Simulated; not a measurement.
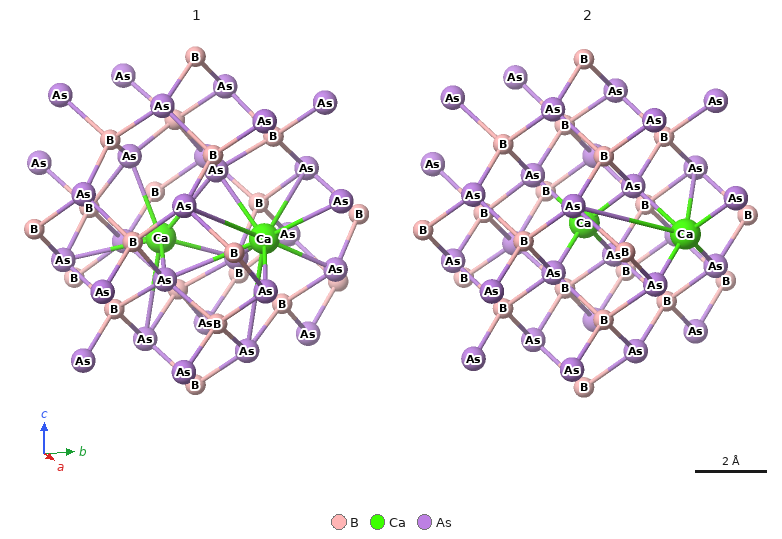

Two geometries of a defect cell of composition B30Ca2As32, drawn at one scale. One is the start of a relaxation, the other its converged end. The picture is a ball-and-stick view of the atoms within 5.8 Å of the atom that moves most (axes of the cell of the calculation (origin shifted)), seen slightly off an axis.

Method: DFT, PBEsol, PAW, plane waves. (plane-wave cutoff 420 eV; k-point mesh 1 × 1 × 1; mesh shifted by (0.25, 0.25, 0.25); no spin polarisation; atoms relaxed in a fixed cell; force threshold 0.03 eV/Å; at most 80 steps)

Q: Which geometry has the lower energy?

A: Structure 1 is the relaxed one. The energy falls by 19.670 eV per cell of the calculation in 14 accepted moves (15 points after the start). Largest force component: 11 eV/Å at the start, 0.013 eV/Å at the end. 1 step only repeated the SCF at the same geometry. The largest move is that of a Ca atom, 1.20 Å along [−3 −3 −2]. By element the largest moves are Ca 1.20 Å, As 0.96 Å, B 0.24 Å. The cell doesn't change. Some distances before and after: As–Ca 3.931 → 2.858 Å, As–Ca 3.910 → 2.858 Å, As–Ca 3.957 → 3.034 Å, As–Ca 3.987 → 3.093 Å. New bonds form: As–Ca (3.91 → 2.86 Å), As–Ca (3.93 → 2.86 Å), As–Ca (3.96 → 3.03 Å), As–Ca (3.96 → 3.09 Å). Among the angles between lasting bonds that change: B–As–Ca 109.9° → 67.5°, B–As–Ca 106.2° → 64.0°, B–As–Ca 109.3° → 67.5°. Cost: 74 s on 8 threads of Intel(R) Xeon(R) 6975P-C, peak memory 2 GiB.
